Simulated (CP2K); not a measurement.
**BNH3 (SMILES B[NH]) at GFN1-xTB**

Aim: the vertical ionisation energy of BNH3 at GFN1-xTB, from 2 runs. 

The calculation is run with CP2K 2026.2.

3 further runs of the same task are left out: 3 set aside as unsound or not needed.

### 1 The system as given

The species is BNH3 (5 atoms), meant as a doublet with charge 0. SMILES: `B[NH]`. Geometry: relaxed at PBE0-D4/def2-TZVP.

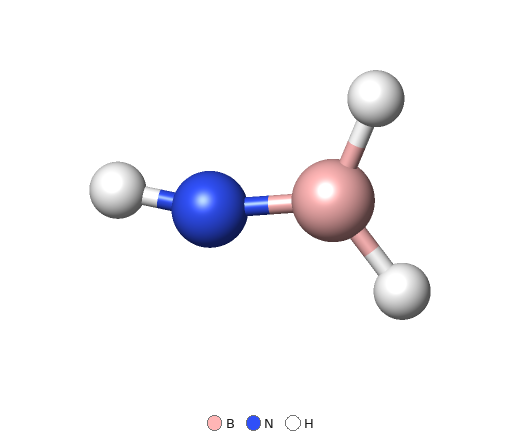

The structure, seen from a chosen angle (boron pink, nitrogen blue, hydrogen white).

### 2 A single-point energy at GFN1-xTB

gas.inp reads:

```
&GLOBAL
   PROJECT_NAME gas
   RUN_TYPE ENERGY
   PRINT_LEVEL MEDIUM
&END GLOBAL

&FORCE_EVAL
   METHOD QS
   &DFT
      CHARGE 0
      MULTIPLICITY 2
      SPIN_POLARIZED T
      &QS
         METHOD XTB
         EPS_DEFAULT 1.0E-10
         &XTB
            GFN_TYPE TBLITE
            &TBLITE
               METHOD GFN1
            &END TBLITE
            CHECK_ATOMIC_CHARGES F
         &END XTB
      &END QS
      &POISSON
         PERIODIC NONE
         POISSON_SOLVER ANALYTIC
      &END POISSON
      &SCF
         SCF_GUESS ATOMIC
         EPS_SCF 1.0E-07
         MAX_SCF 150
         ADDED_MOS 4
         &DIAGONALIZATION
            ALGORITHM STANDARD
         &END DIAGONALIZATION
         &MIXING
            METHOD DIRECT_P_MIXING
            ALPHA 0.4
         &END MIXING
         &SMEAR ON
            METHOD FERMI_DIRAC
            ELECTRONIC_TEMPERATURE [K] 300
            FIXED_MAGNETIC_MOMENT 1.0
         &END SMEAR
      &END SCF
      &PRINT
         &MOMENTS
            PERIODIC F
            REFERENCE COM
            MAX_MOMENT 1
         &END MOMENTS
         &MO ON
            ENERGIES T
            OCCUPATION_NUMBERS T
            NDIGITS 6
            &EACH
               QS_SCF 0
            &END EACH
            ADD_LAST NUMERIC
         &END MO
         &HIRSHFELD OFF
         &END HIRSHFELD
      &END PRINT
   &END DFT
   ! structure
   &SUBSYS
      ! vacuum box
      &CELL
         ABC [angstrom] 12.2 12.4 11.9
         PERIODIC NONE
      &END CELL
      &COORD
         UNIT bohr
         B     -0.5873269    -0.6993876    -0.1730989
         N      1.0038225     1.2381486    -0.0374166
         H     -0.7838584    -2.0926827     1.6298888
         H     -1.8218850    -1.0830020    -2.0444947
         H      2.2835450     2.4976510     0.5466978
      &END COORD
      &TOPOLOGY
         &CENTER_COORDINATES
         &END CENTER_COORDINATES
      &END TOPOLOGY
   &END SUBSYS
&END FORCE_EVAL
```

Started as:

```bash
OMP_NUM_THREADS=1 cp2k.psmp -i gas.inp -o gas.out
```

The log of the run:

```text
CP2K| version string:                                       CP2K version 2026.2
[...]
 GLOBAL| Method name                                                        CP2K
[...]
 GLOBAL| Run type                                                         ENERGY
[...]
                             - Atoms:                                          5
[...]
                             - Spherical basis functions:                     14
[...]
 Number of electrons:                                                          6
[...]
  *** SCF run converged in    15 steps ***
[...]
  Fermi energy:                                                -0.31500237339791
[...]
 TB_DIPOLE| Moment [Debye]          0.32966957       0.18167593       0.37698606
 TB_DIPOLE| Derivative [a.u.]       0.00000000       0.00000000       0.00000000
[...]
 ENERGY| Total FORCE_EVAL ( QS ) energy [hartree]             -6.137543409829492
[...]
```

Wall time 1.2 s (1 thread of Intel Xeon at 2.70GHz, shared host); peak memory 0.19 GiB.

### 3 The singlet cation at the same level

mol.inp reads:

```
&GLOBAL
  PROJECT mol
  RUN_TYPE ENERGY
  PRINT_LEVEL MEDIUM
&END GLOBAL

&FORCE_EVAL
  METHOD QS
  &DFT
    CHARGE 1
    &QS
      METHOD XTB
      EPS_DEFAULT 1.0E-10
      &XTB
        GFN_TYPE TBLITE
        &TBLITE
          METHOD GFN1
        &END TBLITE
        CHECK_ATOMIC_CHARGES F
      &END XTB
    &END QS
    &POISSON
      PERIODIC NONE
      POISSON_SOLVER ANALYTIC
    &END POISSON
    &SCF
      SCF_GUESS ATOMIC
      EPS_SCF 1.0E-07
      MAX_SCF 150
      ADDED_MOS 4
      &DIAGONALIZATION
        ALGORITHM STANDARD
      &END DIAGONALIZATION
      &MIXING
        METHOD DIRECT_P_MIXING
        ALPHA 0.4
      &END MIXING
      &SMEAR ON
        METHOD FERMI_DIRAC
        ELECTRONIC_TEMPERATURE [K] 300
      &END SMEAR
    &END SCF
    &PRINT
      &MOMENTS
        PERIODIC F
        REFERENCE COM
        MAX_MOMENT 1
      &END MOMENTS
      &MO ON
        ENERGIES T
        OCCUPATION_NUMBERS T
        NDIGITS 6
        &EACH
          QS_SCF 0
        &END EACH
        ADD_LAST NUMERIC
      &END MO
      &HIRSHFELD OFF
      &END HIRSHFELD
    &END PRINT
  &END DFT
  &SUBSYS
    &CELL
      ABC 12.2 12.4 11.9
      PERIODIC NONE
    &END CELL
    &COORD
      UNIT bohr
      B     -0.5873269    -0.6993876    -0.1730989
      N      1.0038225     1.2381486    -0.0374166
      H     -0.7838584    -2.0926827     1.6298888
      H     -1.8218850    -1.0830020    -2.0444947
      H      2.2835450     2.4976510     0.5466978
    &END COORD
    &TOPOLOGY
      &CENTER_COORDINATES
      &END CENTER_COORDINATES
    &END TOPOLOGY
  &END SUBSYS
&END FORCE_EVAL
```

Started as:

```bash
OMP_NUM_THREADS=1 cp2k.psmp -i mol.inp > mol.out 2>&1
```

The log of the run:

```text
CP2K| version string:                                       CP2K version 2026.2
[...]
 GLOBAL| Method name                                                        CP2K
[...]
 GLOBAL| Run type                                                         ENERGY
[...]
                             - Atoms:                                          5
[...]
                             - Spherical basis functions:                     14
[...]
 Number of electrons:                                                         10
[...]
  *** SCF run converged in    14 steps ***
[...]
  Fermi energy:                                                -0.71694990362673
[...]
 TB_DIPOLE| Moment [Debye]         -0.86583108      -1.40920543       0.48857521
 TB_DIPOLE| Derivative [a.u.]       0.00000000       0.00000000       0.00000000
[...]
 ENERGY| Total FORCE_EVAL ( QS ) energy [hartree]             -5.597038683692159
[...]
```

Run time: 1.2 s. Hardware: 1 thread of Intel Xeon at 2.70GHz, shared host; peak memory 0.19 GiB.

### 4 Results

Level: GFN1-xTB.

| quantity | value |
| --- | --- |
| doublet BNH3: total energy | -6.13754 Eh |
| doublet BNH3: dipole moment (from atomic charges alone) | 0.53 D |
| doublet BNH3: HOMO energy (highest over α and β) | -10.82 eV |
| doublet BNH3: LUMO energy (lowest over α and β) | -9.85 eV |
| doublet BNH3: dispersion energy | -1.71 kJ/mol |
| singlet cation: total energy | -5.59704 Eh |
| singlet cation: HOMO energy | -20.48 eV |
| singlet cation: LUMO energy | -18.60 eV |
| singlet cation: HOMO–LUMO gap | 1.88 eV |
| singlet cation: dispersion energy | -1.71 kJ/mol |
| vertical ionisation energy (to the singlet cation) | 14.708 eV |

In words: The vertical ionisation energy comes to 14.71 eV (1419 kJ/mol). Only the singlet of the ionised species was computed; a triplet could lie lower. xTB total energies overstate such differences by several eV unless an empirical shift is taken off; none is applied here. The dipole (doublet BNH3) comes from point charges on the atoms alone, without atomic dipoles, so it is partial.
